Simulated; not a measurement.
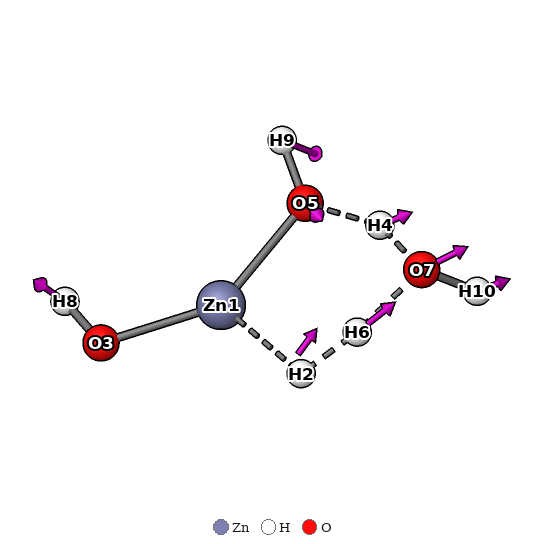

The arrows show one normal mode. Broken sticks mark bonds that form or break. Harmonic vibrations computed with RKS PBE0-D4/def2-TZVP at a stationary point of the same level. It is a saddle point of order 1.

At what wavenumber does it lie?

Answer. 211 cm⁻¹; it is mode 4 of 24 counted from the lowest.

The PBE0-D4/def2-TZVP vibrational analysis behind this (10 atoms in its input) took 56 s on 8 threads (processor not recorded). The program was a development build.
